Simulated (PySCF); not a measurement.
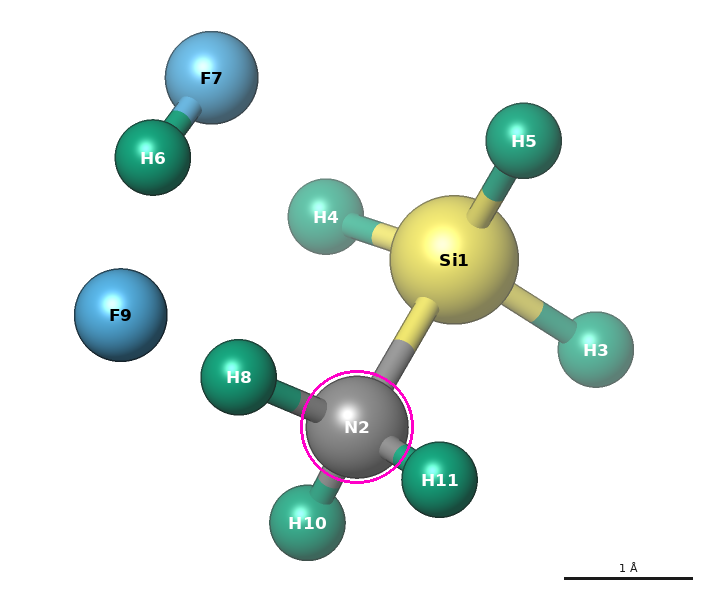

Figure made from data computed with PySCF.

Orthographic view. Distant atoms are faded towards the background colour. Geometry: start.

**Name the neighbours of the circled atom.**

The circled atom is N2; it is bonded to Si1, H8, H10, H11.

**Which atom is nearest the viewer?**

F9, 1.5 Å in front of the mean position.

**Of N2 and H11, which is nearer the viewer?**

H11; the bond to N2 points away from the viewer, so it looks shorter than its 1.01 Å.

**Which two atoms are farthest apart in space?**

H3 and F9, 4.78 Å.

The PBE0-D4/def2-SVP run behind this (11 atoms in its input) needed 3.9 min of wall time on 4 threads of Intel Xeon at 2.5 GHz. The host was shared with other jobs, which can slow a run.
